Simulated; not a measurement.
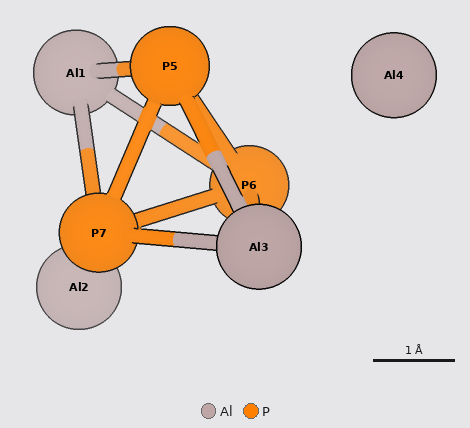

**Figure 1.** The input geometry of run A (ball-and-stick view, seen at a tilt; atoms are numbered from 1 in the order of the input). Sticks mark near contacts. Bond lengths as drawn: Al–P 2.45 to 2.75 Å and P–P 2.26 Å.

# Al4P3: one change and its effect

System: Al4P3, charge +1.
Method of run A: RKS PBE0-D4/def2-TZVP.

The geometry comes from this level: PBE-D4/def2-SVP. Text and figures count atoms from 1; the logs count them from 0 in places.

### Input, run A
```yaml
crystal:
  periodic: [false, false, false]
  atoms:
    - {symbol: Al, position_ang: [0.231058, 2.284205, 0.248991]}
    - {symbol: Al, position_ang: [2.377054, 1.380309, -1.279522]}
    - {symbol: Al, position_ang: [-0.822648, -2.060228, -0.641462]}
    - {symbol: Al, position_ang: [-1.106286, -1.861429, 2.122385]}
    - {symbol: P, position_ang: [-1.330688, 0.407862, 0.463720]}
    - {symbol: P, position_ang: [0.808753, -0.306061, 0.536185]}
    - {symbol: P, position_ang: [-0.157253, 0.155351, -1.450307]}
basis:
  gaussian: {orbitals: def2-TZVP, initial_orbitals: start.molden}
total_charge: 1
hamiltonian: {xc: pbe0, dispersion: d4}
scf: {omitted_lower_state_checks: [starts]}
output: {orbitals: {seedname: orbitals}}
```

Launched with:
```bash
dft run in.yaml --threads 4 --pin off --events-out ev --progress --plain --max-ram 4787MiB
```

Hardware: 4 threads of Arm Neoverse V2, 23 GiB of memory available, shared host.

### Output (run A)
```
Functional definition: PBE0
  parameter a = 0.25
  parameter kappa = 0.804
  parameter beta = 0.06672455060314922
  exchange = (1 - a)*pbe_x(kappa = kappa, mu = beta*pi^2/3) + a*exact_x
  correlation = pbe_c(beta = beta)
these checks for a lower state are left out or cut short: starts
1962 factors; their error is unknown
mean field evaluation 1: about -54194.8464 eV, gradient 1.8e2 eV
mean field evaluation 2: about -54216.1459 eV, gradient 2.5e1 eV
mean field evaluation 4: about -54228.1796 eV, gradient 1.7e0 eV
mean field evaluation 8: about -54228.3079 eV, gradient 2.9e-4 eV
mean field -54228.30790847 eV, -1992.8535583691 hartree, gradient 1.4e-5 eV, S^2 0.000000; 0 other end points of the search recorded, 0 dependent functions left out
reference -54228.30794056 eV, -1992.8535595483 hartree; 48, 48 occupied and 211, 211 virtual orbitals, 1962 factors
Total energy: -54228.80035202 eV, -1992.8716553356 hartree
Checks for a lower state left out: starts
```

For run B the input was changed thus:
```diff
-  gaussian: {orbitals: def2-TZVP, initial_orbitals: start.molden}
+  gaussian: {orbitals: def2-SVP, initial_orbitals: start.molden}
```

How does run B compare with run A?

The total energy of run B is 438.4 kcal/mol higher, which measures the change of settings and not a stability. The HOMO goes from −9.92 to −10.01 eV. The LUMO goes from −6.72 to −6.78 eV. The basis functions go from 259 to 126. On the same kind of shared host run B took about 0.26 times as long.

### Output (run B)
```
Functional definition: PBE0
  parameter a = 0.25
  parameter kappa = 0.804
  parameter beta = 0.06672455060314922
  exchange = (1 - a)*pbe_x(kappa = kappa, mu = beta*pi^2/3) + a*exact_x
  correlation = pbe_c(beta = beta)
these checks for a lower state are left out or cut short: starts
1106 factors; integrals over basis functions are off by at most 8.3e-4 eV
mean field evaluation 1: about -54209.1155 eV, gradient 5.2e0 eV
mean field evaluation 2: about -54209.2308 eV, gradient 9.1e-2 eV
mean field evaluation 4: about -54209.2974 eV, gradient 2.3e-4 eV
mean field -54209.29738773 eV, -1992.1549346175 hartree, gradient 1.6e-5 eV, S^2 0.000000; 0 other end points of the search recorded, 0 dependent functions left out
reference -54209.29742087 eV, -1992.1549358353 hartree; 48, 48 occupied and 78, 78 virtual orbitals, 1106 factors
Total energy: -54209.78983232 eV, -1992.1730316225 hartree
Checks for a lower state left out: starts
```

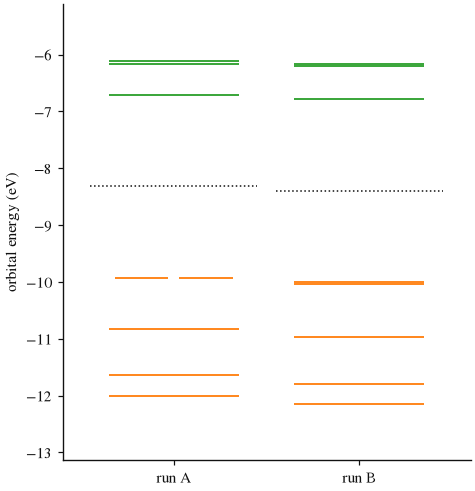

**Figure 2.** The five highest filled and three lowest empty orbital energies of the two runs; the dotted lines part filled from empty levels. The HOMO–LUMO gap is 3.21 eV in run A and 3.23 eV in run B.

### The two runs side by side

| quantity | run A | run B |
| --- | --- | --- |
| outcome | converged | converged |
| total energy (hartree) | −1992.871655 | −1992.173032 |
| HOMO (eV) | −9.92 | −10.01 |
| LUMO (eV) | −6.72 | −6.78 |
| basis functions | 259 | 126 |
| wall time (shared host) | 8.5 s | 2.2 s |
